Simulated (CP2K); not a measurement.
# AM1 run of CH7NOSi (SMILES OCN[SiH3])

Aim: the energy change on altering one bond length of CH7NOSi at AM1, from 2 runs. 

Program for the calculation: CP2K 2026.2.

4 further runs of the same task are left out: 1 that didn't finish, 3 set aside as unsound or not needed. Runs told in other sessions of the task aren't counted.

### Step 1. The molecule

The species is CH7NOSi (11 atoms), meant as a singlet with charge 0. As SMILES, `OCN[SiH3]`. The shape is that of a PBE0-D4/def2-TZVP optimisation. This is one conformer, not always the lowest.

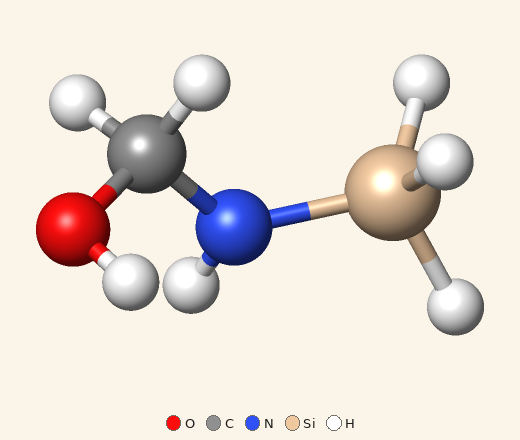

Viewed from a chosen angle; oxygen red, carbon grey, nitrogen blue, silicon light orange, hydrogen white.

### Step 2. The energy at AM1

molecule.pdb reads:

```
HETATM    1 O    MOL A   1      -1.208   1.808  -0.668  1.00  0.00           O
HETATM    2 C    MOL A   1      -0.010   1.198  -0.261  1.00  0.00           C
HETATM    3 N    MOL A   1       0.022  -0.204  -0.552  1.00  0.00           N
HETATM    4 Si   MOL A   1       0.472  -1.426   0.571  1.00  0.00          SI
HETATM    5 H    MOL A   1      -1.931   1.291  -0.299  1.00  0.00           H
HETATM    6 H    MOL A   1       0.777   1.753  -0.781  1.00  0.00           H
HETATM    7 H    MOL A   1       0.151   1.321   0.820  1.00  0.00           H
HETATM    8 H    MOL A   1       0.033  -0.410  -1.540  1.00  0.00           H
HETATM    9 H    MOL A   1      -0.213  -1.140   1.860  1.00  0.00           H
HETATM   10 H    MOL A   1       1.934  -1.516   0.858  1.00  0.00           H
HETATM   11 H    MOL A   1       0.037  -2.732   0.013  1.00  0.00           H
END
```

gas.inp reads:

```
&GLOBAL
  PROJECT_NAME gas
  RUN_TYPE ENERGY
  PRINT_LEVEL MEDIUM
&END GLOBAL

&FORCE_EVAL
  METHOD QS
  &DFT
    CHARGE 0
    MULTIPLICITY 1
    &QS
      METHOD AM1
      EPS_DEFAULT 1.0E-10
      &SE
        &COULOMB
          CUTOFF [angstrom] 50
          RC_RANGE [angstrom] 0
        &END COULOMB
        &EXCHANGE
          CUTOFF [angstrom] 50
          RC_RANGE [angstrom] 0
        &END EXCHANGE
      &END SE
    &END QS
    &POISSON
      PERIODIC NONE
      POISSON_SOLVER ANALYTIC
    &END POISSON
    &SCF
      SCF_GUESS ATOMIC
      EPS_SCF 1.0E-06
      MAX_SCF 30
      &OT ON
        MINIMIZER DIIS
        PRECONDITIONER FULL_ALL
      &END OT
      &OUTER_SCF
        EPS_SCF 1.0E-06
        MAX_SCF 8
      &END OUTER_SCF
    &END SCF
    &PRINT
      &MOMENTS
        PERIODIC F
        REFERENCE COM
        MAX_MOMENT 1
      &END MOMENTS
      &MO_CUBES
        NLUMO 3
        NHOMO -1
        WRITE_CUBE F
      &END MO_CUBES
      &HIRSHFELD OFF
      &END HIRSHFELD
    &END PRINT
  &END DFT
  &SUBSYS
    &CELL
      ABC [angstrom] 13.9 14.5 13.4
      PERIODIC NONE
    &END CELL
    &TOPOLOGY
      COORD_FILE_NAME molecule.pdb
      COORD_FILE_FORMAT PDB
      CONN_FILE_FORMAT OFF
      &CENTER_COORDINATES
      &END CENTER_COORDINATES
    &END TOPOLOGY
  &END SUBSYS
&END FORCE_EVAL
```

On the command line:

```console
$ OMP_NUM_THREADS=1 cp2k.psmp -i gas.inp > gas.out 2>&1
```

Output:

```text
CP2K| version string:                                       CP2K version 2026.2
[...]
 GLOBAL| Method name                                                        CP2K
[...]
 GLOBAL| Run type                                                         ENERGY
[...]
                             - Atoms:                                         11
[...]
                             - Spherical basis functions:                     23
[...]
 Number of electrons:                                                         26
[...]
     1 OT DIIS     0.15E+00    0.0     0.34589709       -25.6118131384 -2.56E+01
[...]
     8 OT DIIS     0.15E+00    0.0     0.00000056       -30.7325108853 -4.84E-10
  *** SCF run converged in     8 steps ***
  Core-core repulsion energy [eV]:                           1721.82801103225756
  Core Hamiltonian energy [eV]:                             -1328.75757681571713
  Two-electron integral energy [eV]:                        -2458.68916958226464
  Electronic energy [eV]:                                   -2558.10216160684922
  Total energy [eV]:                                         -836.27415057459177
  Atomic reference energy [eV]:                               833.50887460353442
  Heat of formation [kcal/mol]:                               -63.76878385135819
[...]
 SE_DIPOLE| Moment [Debye]         -0.51290464       1.02281555      -0.44245029
 SE_DIPOLE| Derivative [a.u.]       0.00000000       0.00000000       0.00000000
 *** WARNING in qs_scf_post_se.F:140 :: Printing of MO cube files not ***
 *** implemented for Semi-Empirical method.                           ***
 ENERGY| Total FORCE_EVAL ( QS ) energy [hartree]            -30.732510885259529
[...]
```

Wall time 1.7 s (1 thread of Intel Xeon Platinum 8175M at 2.50GHz (Skylake/Cascade Lake), shared host); peak memory 0.19 GiB.

### Step 3. The distorted shape at the same level

molecule.pdb reads:

```
HETATM    1 O    MOL A   1      -1.214   1.912  -0.175  1.00  0.00           O
HETATM    2 C    MOL A   1      -0.016   1.301   0.233  1.00  0.00           C
HETATM    3 N    MOL A   1       0.016  -0.101  -0.058  1.00  0.00           N
HETATM    4 Si   MOL A   1       0.467  -1.323   1.065  1.00  0.00          SI
HETATM    5 H    MOL A   1      -1.937   1.394   0.194  1.00  0.00           H
HETATM    6 H    MOL A   1       0.771   1.856  -0.288  1.00  0.00           H
HETATM    7 H    MOL A   1       0.145   1.424   1.314  1.00  0.00           H
HETATM    8 H    MOL A   1       0.033  -0.410  -1.540  1.00  0.00           H
HETATM    9 H    MOL A   1      -0.219  -1.037   2.354  1.00  0.00           H
HETATM   10 H    MOL A   1       1.929  -1.412   1.352  1.00  0.00           H
HETATM   11 H    MOL A   1       0.031  -2.628   0.506  1.00  0.00           H
END
```

job.inp reads:

```
&GLOBAL
    PROJECT_NAME job
    RUN_TYPE ENERGY
    PRINT_LEVEL MEDIUM
&END

&FORCE_EVAL
    METHOD QUICKSTEP
    &DFT
        CHARGE 0
        MULTIPLICITY 1
        &QS
            METHOD AM1
            EPS_DEFAULT 1.0E-10
            &SE
                &COULOMB
                    CUTOFF [angstrom] 50
                    RC_RANGE [angstrom] 0
                &END
                &EXCHANGE
                    CUTOFF [angstrom] 50
                    RC_RANGE [angstrom] 0
                &END
            &END
        &END
        &POISSON
            PERIODIC NONE
            POISSON_SOLVER ANALYTIC
        &END
        &SCF
            SCF_GUESS ATOMIC
            EPS_SCF 1.0E-06
            MAX_SCF 30
            &OT ON
                MINIMIZER DIIS
                PRECONDITIONER FULL_ALL
            &END
            &OUTER_SCF
                EPS_SCF 1.0E-06
                MAX_SCF 8
            &END
        &END
        ! extra output
        &PRINT
            &MOMENTS
                PERIODIC F
                REFERENCE COM
                MAX_MOMENT 1
            &END
            &MO_CUBES
                NLUMO 3
                NHOMO -1
                WRITE_CUBE F
            &END
            &HIRSHFELD OFF
            &END
        &END
    &END
    &SUBSYS
        &CELL
            ABC [angstrom] 13.9 14.5 13.9
            PERIODIC NONE
        &END
        &TOPOLOGY
            COORD_FILE_NAME molecule.pdb
            COORD_FILE_FORMAT PDB
            CONN_FILE_FORMAT OFF
            &CENTER_COORDINATES
            &END
        &END
    &END
&END
```

On the command line:

```console
$ OMP_NUM_THREADS=1 cp2k.psmp -i job.inp > job.out 2>&1
```

Output:

```text
CP2K| version string:                                       CP2K version 2026.2
[...]
 GLOBAL| Method name                                                        CP2K
[...]
 GLOBAL| Run type                                                         ENERGY
[...]
                             - Atoms:                                         11
[...]
                             - Spherical basis functions:                     23
[...]
 Number of electrons:                                                         26
[...]
     1 OT DIIS     0.15E+00    0.0     0.34306408       -25.8323102456 -2.58E+01
[...]
     9 OT DIIS     0.15E+00    0.0     0.00000049       -30.6326305400 -2.37E-10
  *** SCF run converged in     9 steps ***
  Core-core repulsion energy [eV]:                           1696.36661628601928
  Core Hamiltonian energy [eV]:                             -1324.45622682185558
  Two-electron integral energy [eV]:                        -2410.93331524629048
  Electronic energy [eV]:                                   -2529.92288444500127
  Total energy [eV]:                                         -833.55626815898154
  Atomic reference energy [eV]:                               833.50887460353442
  Heat of formation [kcal/mol]:                                -1.09292143890421
[...]
 SE_DIPOLE| Moment [Debye]         -0.53184944       1.11251743       0.21404738
 SE_DIPOLE| Derivative [a.u.]       0.00000000       0.00000000       0.00000000
 *** WARNING in qs_scf_post_se.F:140 :: Printing of MO cube files not ***
 *** implemented for Semi-Empirical method.                           ***
 ENERGY| Total FORCE_EVAL ( QS ) energy [hartree]            -30.632630539962229
[...]
```

Run time: 1.7 s. Hardware: 1 thread of Intel Xeon Platinum 8175M at 2.50GHz (Skylake/Cascade Lake), shared host; peak memory 0.19 GiB.

### Step 4. Results

Level: AM1.

| quantity | value |
| --- | --- |
| first shape: total energy | -30.73251 Eh |
| first shape: dipole moment | 1.23 D |
| first shape: heat of formation | -63.8 kcal/mol |
| distorted shape: total energy | -30.63263 Eh |
| distorted shape: dipole moment | 1.25 D |
| distorted shape: heat of formation | -1.1 kcal/mol |
| energy change with the N3–H8 bond stretched from 1.009 to 1.514 Å | 2.718 eV |

One bond (distorted shape) is far stretched, which a spin-restricted single reference describes badly. With the N3–H8 bond stretched from 1.009 to 1.514 Å the energy rises by 2.72 eV (262 kJ/mol). The first shape isn't relaxed at this level, so the change isn't measured from a minimum. A restricted reference can't describe the breaking bond well at this length.
